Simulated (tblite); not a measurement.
# Geometry relaxation of C₆H₁₁FSi (part 1 of 2)

The run: geometry relaxation of C₆H₁₁FSi. Method and program: GFN2-xTB geometry optimisation, gas phase (tblite 0.8.0).

It belongs to a series of runs on one base structure; here: Cl replaced by F.

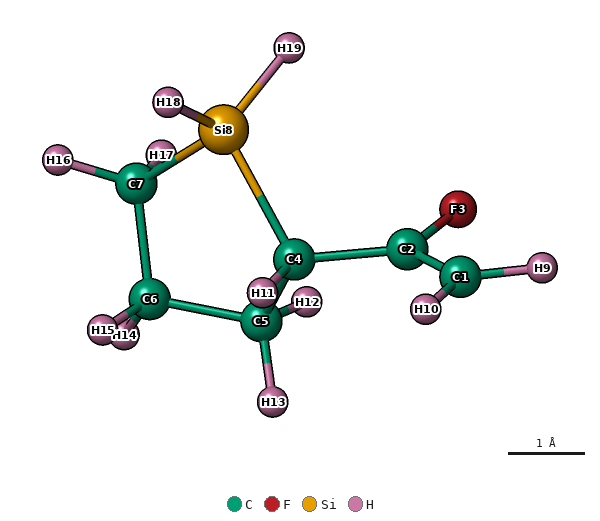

*The structure as given in the input (ball-and-stick view, seen at a tilt; atoms are numbered from 1 in the order of the input).*

Bond lengths as drawn: C–C 1.32 to 1.54 Å, C–F 1.36 Å, C–H 1.09 to 1.11 Å, C–Si 1.92 to 1.97 Å and H–Si 1.48 to 1.49 Å.

### Input file
```
{"job": {"kind": "relax", "xc": "GFN2-xTB", "basis": "xTB"}, "charge": 0, "multiplicity": 1}
C     -3.073100    -0.273800    -0.107400
C     -1.815200    -0.676800    -0.181200
F     -1.583600    -1.988200    -0.459400
C     -0.627300     0.225100     0.021600
C      0.340700     0.210700    -1.175600
C      1.691900     0.766500    -0.715500
C      2.124000    -0.011500     0.540400
Si     0.512500    -0.295800     1.540800
H     -3.883900    -0.979300    -0.273100
H     -3.346100     0.757700     0.113800
H     -0.941800     1.248300     0.230500
H      0.478300    -0.807700    -1.572800
H     -0.068100     0.821600    -1.990300
H      2.458800     0.677400    -1.501200
H      1.591200     1.843000    -0.474200
H      2.863300     0.535700     1.141500
H      2.538500    -0.985300     0.266300
H      0.366600     0.665000     2.653600
H      0.363500    -1.723200     1.935100
```

The first line tells a small driver script what to run in tblite; the rest is the geometry in Å.

Hardware: 1 CPU thread, shared host.

Launched with:
```bash
OMP_NUM_THREADS=1 python <driver script> task.json out
```

### Log
```
step      E/eV     max force
  0    -677.23525    1.319
  1    -677.29368    0.604
  2    -677.33044    0.475
  3    -677.34236    0.437
  4    -677.34961    0.206
  5    -677.35319    0.196
  6    -677.35761    0.219
  7    -677.36099    0.167
  8    -677.36319    0.113
  9    -677.36459    0.083
 10    -677.36595    0.097
 11    -677.36725    0.095
 12    -677.36820    0.072
 13    -677.36879    0.058
 14    -677.36929    0.058
 15    -677.36985    0.064
 16    -677.37036    0.053
 17    -677.37069    0.043
 18    -677.37092    0.035
 19    -677.37118    0.052
 20    -677.37151    0.056
 21    -677.37183    0.047
 22    -677.37206    0.033
 23    -677.37224    0.033
 24    -677.37241    0.039
 25    -677.37258    0.033
 26    -677.37270    0.022
 27    -677.37278    0.019
 28    -677.37283    0.022
 29    -677.37289    0.021
 30    -677.37294    0.016
 31    -677.37298    0.013
 32    -677.37301    0.013
 33    -677.37303    0.016
 34    -677.37306    0.014
 35    -677.37307    0.008
```

### Trajectory as extended XYZ (Å, eV, eV/Å), 26 of the 36 frames kept, from step=0 to step=35
```
19
Properties=species:S:1:pos:R:3:forces:R:3 step=0 energy=-677.23525
C    -3.0731   -0.2738   -0.1074   -0.5280   0.0200   0.0000
C    -1.8152   -0.6768   -0.1812    0.0580   0.9680   0.0900
F    -1.5836   -1.9882   -0.4594    0.3590   0.3920   0.0900
C    -0.6273    0.2251    0.0216    0.4410  -1.1590   0.4500
C     0.3407    0.2107   -1.1756    0.0800   0.1580  -0.1880
C     1.6919    0.7665   -0.7155    0.2610   0.0790   0.1360
C     2.1240   -0.0115    0.5404   -0.3030   0.1480   0.3480
Si    0.5125   -0.2958    1.5408   -0.1220  -0.2140  -0.4340
H    -3.8839   -0.9793   -0.2731    0.2140   0.2740   0.1130
H    -3.3461    0.7577    0.1138    0.2160  -0.5460  -0.1360
H    -0.9418    1.2483    0.2305   -0.3050  -0.1360  -0.2520
H     0.4783   -0.8077   -1.5728   -0.0960   0.2360   0.2930
H    -0.0681    0.8216   -1.9903    0.0570  -0.0760   0.0580
H     2.4588    0.6774   -1.5012   -0.2920   0.0290   0.1380
H     1.5912    1.8430   -0.4742   -0.0090  -0.4810  -0.0680
H     2.8633    0.5357    1.1415   -0.0550  -0.2120  -0.4100
H     2.5385   -0.9853    0.2663    0.1240   0.2430  -0.0420
H     0.3666    0.6650    2.6536   -0.0620  -0.2180  -0.1350
H     0.3635   -1.7232    1.9351   -0.0390   0.4940  -0.0530
19
Properties=species:S:1:pos:R:3:forces:R:3 step=1 energy=-677.29368
C    -3.0806   -0.2735   -0.1074    0.1110  -0.0340  -0.0110
C    -1.8143   -0.6629   -0.1799   -0.2440   0.4080   0.0230
F    -1.5785   -1.9826   -0.4582    0.2760   0.5250   0.1120
C    -0.6210    0.2085    0.0280    0.2540  -0.2610   0.2560
C     0.3418    0.2129   -1.1783    0.1410   0.0440   0.0600
C     1.6956    0.7676   -0.7136    0.0190  -0.0970   0.1330
C     2.1196   -0.0094    0.5454   -0.1960   0.0020   0.1000
Si    0.5108   -0.2988    1.5346   -0.0810  -0.1370  -0.2030
H    -3.8808   -0.9754   -0.2715    0.0020   0.0630   0.0540
H    -3.3431    0.7499    0.1119    0.0720  -0.2160  -0.0630
H    -0.9462    1.2463    0.2269   -0.1250  -0.4700  -0.2360
H     0.4770   -0.8043   -1.5686   -0.0460   0.1400   0.2000
H    -0.0673    0.8205   -1.9895   -0.0020  -0.0020   0.0100
H     2.4546    0.6778   -1.4992   -0.1550   0.0050   0.0580
H     1.5911    1.8361   -0.4752   -0.0140  -0.2530  -0.0150
H     2.8625    0.5327    1.1357    0.0280  -0.1110  -0.2680
H     2.5403   -0.9818    0.2657    0.0720   0.2680  -0.0120
H     0.3657    0.6619    2.6516   -0.0660  -0.2370  -0.1740
H     0.3629   -1.7162    1.9344   -0.0470   0.3630  -0.0270
19
Properties=species:S:1:pos:R:3:forces:R:3 step=3 energy=-677.34236
C    -3.0857   -0.2730   -0.1077    0.4290  -0.0810  -0.0250
C    -1.8149   -0.6427   -0.1787   -0.2220  -0.0140   0.0230
F    -1.5626   -1.9542   -0.4522    0.2110   0.1460   0.0210
C    -0.6095    0.1928    0.0394   -0.0550   0.2640  -0.1690
C     0.3475    0.2159   -1.1750   -0.0580  -0.0330   0.1170
C     1.6968    0.7623   -0.7069   -0.1040  -0.0770  -0.0010
C     2.1099   -0.0090    0.5509    0.0560  -0.0390  -0.0740
Si    0.5067   -0.3054    1.5243    0.0260   0.0640   0.0700
H    -3.8798   -0.9714   -0.2683   -0.1260  -0.1130  -0.0060
H    -3.3394    0.7390    0.1086   -0.1120   0.2490   0.0400
H    -0.9534    1.2223    0.2144   -0.0290  -0.1810  -0.0520
H     0.4747   -0.7976   -1.5576    0.0270  -0.0680   0.0580
H    -0.0669    0.8199   -1.9878    0.0080   0.0030   0.0820
H     2.4462    0.6777   -1.4959    0.0000  -0.0510  -0.0060
H     1.5901    1.8228   -0.4754   -0.0270   0.0400   0.0730
H     2.8642    0.5268    1.1208    0.0780   0.0310  -0.0580
H     2.5446   -0.9678    0.2647    0.0550   0.0430  -0.0300
H     0.3617    0.6481    2.6416   -0.0780  -0.1620  -0.1150
H     0.3599   -1.6974    1.9334   -0.0790  -0.0210   0.0530
19
Properties=species:S:1:pos:R:3:forces:R:3 step=4 energy=-677.34961
C    -3.0822   -0.2736   -0.1081    0.0230   0.0610   0.0060
C    -1.8151   -0.6398   -0.1781    0.0250  -0.0260   0.0140
F    -1.5555   -1.9457   -0.4506    0.2040  -0.0260  -0.0140
C    -0.6089    0.1944    0.0379   -0.0470   0.0930  -0.1020
C     0.3472    0.2160   -1.1720   -0.0670  -0.0660   0.0090
C     1.6951    0.7597   -0.7057   -0.0530   0.0230  -0.0240
C     2.1091   -0.0096    0.5505    0.0730  -0.0070  -0.0380
Si    0.5064   -0.3053    1.5239    0.0290   0.0370  -0.0110
H    -3.8817   -0.9726   -0.2678   -0.0100  -0.0330   0.0110
H    -3.3407    0.7416    0.1087   -0.0710   0.1150   0.0120
H    -0.9554    1.2143    0.2110   -0.0730   0.0780  -0.0030
H     0.4749   -0.7978   -1.5543    0.0200  -0.0700   0.0520
H    -0.0666    0.8198   -1.9858    0.0140   0.0000   0.0770
H     2.4445    0.6767   -1.4954   -0.0070  -0.0550  -0.0020
H     1.5894    1.8211   -0.4740   -0.0260   0.0260   0.0680
H     2.8661    0.5263    1.1168    0.0680   0.0460  -0.0360
H     2.5466   -0.9643    0.2639    0.0650  -0.0420  -0.0450
H     0.3594    0.6422    2.6373   -0.0850  -0.0840  -0.0320
H     0.3577   -1.6942    1.9343   -0.0820  -0.0700   0.0590
19
Properties=species:S:1:pos:R:3:forces:R:3 step=6 energy=-677.35761
C    -3.0806   -0.2704   -0.1081   -0.1070   0.0260   0.0090
C    -1.8132   -0.6383   -0.1769    0.0130   0.0360  -0.0050
F    -1.5366   -1.9395   -0.4499    0.0980  -0.0560  -0.0120
C    -0.6107    0.1999    0.0328   -0.0140  -0.0440   0.1080
C     0.3441    0.2125   -1.1695    0.0350  -0.0040  -0.0540
C     1.6910    0.7587   -0.7059    0.0430   0.0350  -0.0030
C     2.1127   -0.0105    0.5482    0.0430   0.0030   0.0000
Si    0.5077   -0.3047    1.5211    0.0090  -0.0900  -0.0990
H    -3.8823   -0.9741   -0.2661    0.0940   0.0700   0.0340
H    -3.3456    0.7489    0.1090    0.0050  -0.0770  -0.0290
H    -0.9622    1.2134    0.2077   -0.0690   0.2080   0.0030
H     0.4760   -0.8023   -1.5479   -0.0070  -0.0510   0.0400
H    -0.0657    0.8197   -1.9799   -0.0100  -0.0060  -0.0170
H     2.4420    0.6726   -1.4949   -0.0380  -0.0160  -0.0020
H     1.5869    1.8207   -0.4687   -0.0270  -0.0210   0.0250
H     2.8719    0.5286    1.1105    0.0300   0.0270  -0.0380
H     2.5525   -0.9637    0.2603    0.0510  -0.0450  -0.0410
H     0.3517    0.6324    2.6325   -0.0830   0.0130   0.0630
H     0.3506   -1.6946    1.9384   -0.0650  -0.0070   0.0180
19
Properties=species:S:1:pos:R:3:forces:R:3 step=7 energy=-677.36099
C    -3.0807   -0.2684   -0.1079   -0.0640  -0.0160   0.0050
C    -1.8128   -0.6368   -0.1764    0.0190   0.0320  -0.0110
F    -1.5237   -1.9369   -0.4497    0.0100  -0.0120   0.0020
C    -0.6122    0.2028    0.0324   -0.0110  -0.0080   0.1330
C     0.3433    0.2105   -1.1690    0.0480   0.0280  -0.0240
C     1.6895    0.7587   -0.7059    0.0610   0.0090   0.0140
C     2.1157   -0.0111    0.5467    0.0250  -0.0120   0.0040
Si    0.5086   -0.3064    1.5176    0.0010  -0.0940  -0.0600
H    -3.8809   -0.9737   -0.2645    0.0760   0.0660   0.0290
H    -3.3484    0.7516    0.1086    0.0310  -0.1200  -0.0360
H    -0.9674    1.2170    0.2057   -0.0260   0.1650  -0.0020
H     0.4765   -0.8060   -1.5434   -0.0200  -0.0240   0.0310
H    -0.0655    0.8195   -1.9771   -0.0180  -0.0160  -0.0630
H     2.4398    0.6699   -1.4948   -0.0310   0.0120  -0.0180
H     1.5850    1.8200   -0.4651   -0.0230  -0.0310   0.0010
H     2.8759    0.5305    1.1061    0.0100   0.0120  -0.0330
H     2.5570   -0.9642    0.2573    0.0370  -0.0210  -0.0310
H     0.3454    0.6270    2.6310   -0.0710   0.0220   0.0630
H     0.3451   -1.6950    1.9412   -0.0530   0.0100  -0.0040
19
Properties=species:S:1:pos:R:3:forces:R:3 step=8 energy=-677.36319
C    -3.0809   -0.2674   -0.1077    0.0110  -0.0440   0.0000
C    -1.8124   -0.6354   -0.1762    0.0290   0.0230  -0.0060
F    -1.5144   -1.9349   -0.4495   -0.0480   0.0280   0.0130
C    -0.6135    0.2056    0.0339   -0.0010   0.0480   0.0840
C     0.3434    0.2095   -1.1687    0.0230   0.0390   0.0160
C     1.6893    0.7586   -0.7057    0.0430  -0.0160   0.0160
C     2.1183   -0.0118    0.5455    0.0100  -0.0260   0.0030
Si    0.5093   -0.3090    1.5144    0.0000  -0.0480   0.0060
H    -3.8790   -0.9725   -0.2629    0.0250   0.0230   0.0160
H    -3.3500    0.7518    0.1077    0.0370  -0.1020  -0.0300
H    -0.9714    1.2220    0.2042    0.0170   0.0910  -0.0040
H     0.4765   -0.8091   -1.5397   -0.0290   0.0090   0.0310
H    -0.0657    0.8191   -1.9762   -0.0130  -0.0320  -0.0730
H     2.4378    0.6682   -1.4951   -0.0130   0.0320  -0.0330
H     1.5831    1.8191   -0.4625   -0.0140  -0.0290  -0.0110
H     2.8790    0.5321    1.1024   -0.0020  -0.0020  -0.0220
H     2.5609   -0.9648    0.2547    0.0270  -0.0010  -0.0220
H     0.3397    0.6233    2.6308   -0.0550   0.0030   0.0340
H     0.3401   -1.6952    1.9431   -0.0450   0.0040  -0.0170
19
Properties=species:S:1:pos:R:3:forces:R:3 step=10 energy=-677.36595
C    -3.0794   -0.2691   -0.1076    0.0700  -0.0430  -0.0030
C    -1.8101   -0.6326   -0.1760    0.0330   0.0150   0.0170
F    -1.5074   -1.9315   -0.4486   -0.0460   0.0370   0.0170
C    -0.6147    0.2121    0.0387    0.0280   0.0830  -0.0420
C     0.3438    0.2105   -1.1672   -0.0310   0.0210   0.0350
C     1.6909    0.7577   -0.7050   -0.0200  -0.0240  -0.0130
C     2.1217   -0.0143    0.5443   -0.0110  -0.0250  -0.0050
Si    0.5102   -0.3131    1.5125    0.0020   0.0490   0.0660
H    -3.8764   -0.9711   -0.2606   -0.0400  -0.0630  -0.0090
H    -3.3498    0.7473    0.1053    0.0170   0.0020  -0.0040
H    -0.9741    1.2321    0.2027    0.0550  -0.0130   0.0060
H     0.4748   -0.8114   -1.5336   -0.0350   0.0440   0.0430
H    -0.0663    0.8164   -1.9790    0.0120  -0.0500  -0.0280
H     2.4353    0.6684   -1.4975    0.0100   0.0380  -0.0320
H     1.5806    1.8168   -0.4602    0.0090  -0.0080  -0.0070
H     2.8821    0.5336    1.0976   -0.0070  -0.0190   0.0010
H     2.5666   -0.9658    0.2506    0.0170   0.0070  -0.0070
H     0.3305    0.6192    2.6322   -0.0270  -0.0320  -0.0090
H     0.3321   -1.6959    1.9441   -0.0370  -0.0200  -0.0250
19
Properties=species:S:1:pos:R:3:forces:R:3 step=11 energy=-677.36725
C    -3.0776   -0.2711   -0.1076    0.0440  -0.0190  -0.0010
C    -1.8077   -0.6306   -0.1755    0.0180   0.0110   0.0260
F    -1.5057   -1.9291   -0.4477   -0.0100   0.0190   0.0150
C    -0.6144    0.2170    0.0407    0.0340   0.0540  -0.0710
C     0.3434    0.2118   -1.1658   -0.0350   0.0060   0.0160
C     1.6916    0.7567   -0.7049   -0.0370  -0.0090  -0.0270
C     2.1230   -0.0162    0.5438   -0.0160  -0.0110  -0.0130
Si    0.5107   -0.3142    1.5130    0.0010   0.0670   0.0510
H    -3.8757   -0.9717   -0.2596   -0.0320  -0.0820  -0.0150
H    -3.3488    0.7441    0.1038    0.0040   0.0450   0.0080
H    -0.9740    1.2378    0.2022    0.0560  -0.0330   0.0130
H     0.4728   -0.8112   -1.5295   -0.0330   0.0350   0.0450
H    -0.0663    0.8135   -1.9816    0.0200  -0.0420  -0.0030
H     2.4342    0.6698   -1.4997    0.0100   0.0310  -0.0180
H     1.5796    1.8152   -0.4595    0.0210   0.0040   0.0000
H     2.8833    0.5338    1.0952   -0.0090  -0.0260   0.0110
H     2.5699   -0.9662    0.2484    0.0090   0.0030   0.0020
H     0.3251    0.6166    2.6330   -0.0150  -0.0320  -0.0080
H     0.3271   -1.6968    1.9438   -0.0310  -0.0190  -0.0300
19
Properties=species:S:1:pos:R:3:forces:R:3 step=13 energy=-677.36879
C    -3.0753   -0.2740   -0.1075   -0.0300   0.0210   0.0070
C    -1.8040   -0.6273   -0.1737   -0.0170   0.0040   0.0170
F    -1.5032   -1.9254   -0.4458    0.0380  -0.0060   0.0150
C    -0.6127    0.2241    0.0410    0.0040  -0.0250  -0.0160
C     0.3420    0.2137   -1.1640    0.0020  -0.0070  -0.0210
C     1.6912    0.7555   -0.7060   -0.0080   0.0190  -0.0180
C     2.1238   -0.0187    0.5425   -0.0110   0.0110  -0.0190
Si    0.5111   -0.3134    1.5148   -0.0050   0.0170  -0.0190
H    -3.8750   -0.9757   -0.2589    0.0360  -0.0450  -0.0070
H    -3.3474    0.7419    0.1022   -0.0070   0.0340   0.0080
H    -0.9714    1.2438    0.2022    0.0360  -0.0060   0.0180
H     0.4687   -0.8100   -1.5221   -0.0190  -0.0200   0.0270
H    -0.0655    0.8083   -1.9852    0.0080  -0.0050  -0.0050
H     2.4330    0.6728   -1.5030   -0.0020   0.0130   0.0020
H     1.5793    1.8134   -0.4586    0.0230   0.0150   0.0050
H     2.8843    0.5326    1.0927   -0.0140  -0.0250   0.0150
H     2.5742   -0.9666    0.2457   -0.0110  -0.0050   0.0090
H     0.3176    0.6124    2.6344   -0.0040  -0.0020   0.0240
H     0.3194   -1.6980    1.9416   -0.0190   0.0120  -0.0410
19
Properties=species:S:1:pos:R:3:forces:R:3 step=14 energy=-677.36929
C    -3.0752   -0.2743   -0.1072   -0.0390   0.0230   0.0080
C    -1.8033   -0.6262   -0.1726   -0.0210   0.0020   0.0060
F    -1.5014   -1.9243   -0.4448    0.0370  -0.0030   0.0170
C    -0.6119    0.2258    0.0403   -0.0140  -0.0380   0.0190
C     0.3415    0.2140   -1.1639    0.0160  -0.0090  -0.0240
C     1.6907    0.7555   -0.7069    0.0130   0.0220  -0.0040
C     2.1236   -0.0192    0.5415   -0.0060   0.0130  -0.0130
Si    0.5112   -0.3124    1.5150   -0.0070  -0.0090  -0.0370
H    -3.8741   -0.9785   -0.2589    0.0560  -0.0160   0.0000
H    -3.3472    0.7424    0.1021   -0.0110   0.0070   0.0030
H    -0.9694    1.2450    0.2027    0.0240   0.0110   0.0160
H     0.4669   -0.8100   -1.5191   -0.0080  -0.0410   0.0130
H    -0.0650    0.8066   -1.9863   -0.0020   0.0090  -0.0170
H     2.4326    0.6741   -1.5039   -0.0040   0.0060   0.0020
H     1.5800    1.8133   -0.4581    0.0170   0.0160   0.0020
H     2.8842    0.5315    1.0923   -0.0140  -0.0190   0.0120
H     2.5752   -0.9668    0.2452   -0.0210  -0.0060   0.0070
H     0.3153    0.6109    2.6353   -0.0010   0.0070   0.0310
H     0.3165   -1.6980    1.9398   -0.0140   0.0240  -0.0430
19
Properties=species:S:1:pos:R:3:forces:R:3 step=15 energy=-677.36985
C    -3.0755   -0.2743   -0.1069   -0.0280   0.0160   0.0080
C    -1.8030   -0.6250   -0.1712   -0.0160   0.0020  -0.0050
F    -1.4987   -1.9230   -0.4432    0.0240   0.0050   0.0210
C    -0.6113    0.2272    0.0398   -0.0250  -0.0320   0.0430
C     0.3412    0.2142   -1.1642    0.0200  -0.0100  -0.0170
C     1.6903    0.7560   -0.7080    0.0270   0.0170   0.0110
C     2.1233   -0.0196    0.5401   -0.0010   0.0100  -0.0020
Si    0.5110   -0.3114    1.5147   -0.0100  -0.0260  -0.0400
H    -3.8720   -0.9820   -0.2590    0.0620   0.0120   0.0070
H    -3.3473    0.7433    0.1019   -0.0170  -0.0220  -0.0030
H    -0.9667    1.2466    0.2036    0.0100   0.0220   0.0110
H     0.4647   -0.8109   -1.5153    0.0060  -0.0510  -0.0040
H    -0.0644    0.8047   -1.9880   -0.0110   0.0170  -0.0240
H     2.4322    0.6758   -1.5050   -0.0030   0.0000  -0.0010
H     1.5811    1.8135   -0.4576    0.0070   0.0160  -0.0020
H     2.8839    0.5298    1.0922   -0.0110  -0.0080   0.0090
H     2.5759   -0.9671    0.2448   -0.0300  -0.0050   0.0020
H     0.3126    0.6092    2.6369    0.0040   0.0080   0.0270
H     0.3129   -1.6977    1.9369   -0.0090   0.0290  -0.0420
19
Properties=species:S:1:pos:R:3:forces:R:3 step=17 energy=-677.37069
C    -3.0760   -0.2740   -0.1059    0.0190  -0.0040   0.0030
C    -1.8030   -0.6228   -0.1692    0.0140   0.0100  -0.0090
F    -1.4935   -1.9205   -0.4394   -0.0050   0.0130   0.0230
C    -0.6114    0.2291    0.0403   -0.0050   0.0150   0.0140
C     0.3412    0.2140   -1.1650    0.0050  -0.0100   0.0050
C     1.6907    0.7573   -0.7093    0.0100  -0.0030   0.0120
C     2.1228   -0.0199    0.5379   -0.0010   0.0020   0.0160
Si    0.5104   -0.3103    1.5130   -0.0070  -0.0060  -0.0040
H    -3.8661   -0.9875   -0.2588    0.0190   0.0190   0.0100
H    -3.3485    0.7436    0.1016   -0.0300  -0.0310  -0.0050
H    -0.9616    1.2502    0.2056   -0.0100   0.0140   0.0000
H     0.4616   -0.8145   -1.5095    0.0260  -0.0170  -0.0170
H    -0.0639    0.8020   -1.9917   -0.0070   0.0000  -0.0020
H     2.4316    0.6785   -1.5071    0.0040  -0.0070  -0.0020
H     1.5830    1.8148   -0.4569   -0.0070   0.0060  -0.0090
H     2.8828    0.5269    1.0926    0.0010   0.0080   0.0080
H     2.5754   -0.9679    0.2440   -0.0370  -0.0040  -0.0070
H     0.3085    0.6065    2.6405    0.0160  -0.0120  -0.0060
H     0.3064   -1.6961    1.9299   -0.0050   0.0060  -0.0310
```

Timing: the GFN2-xTB geometry optimisation behind this (19 atoms in its input) took 0.44 s of wall time on one thread of Arm Neoverse N1, with a peak memory of 0.18 GiB. The machine was shared with other jobs, which can slow a run.
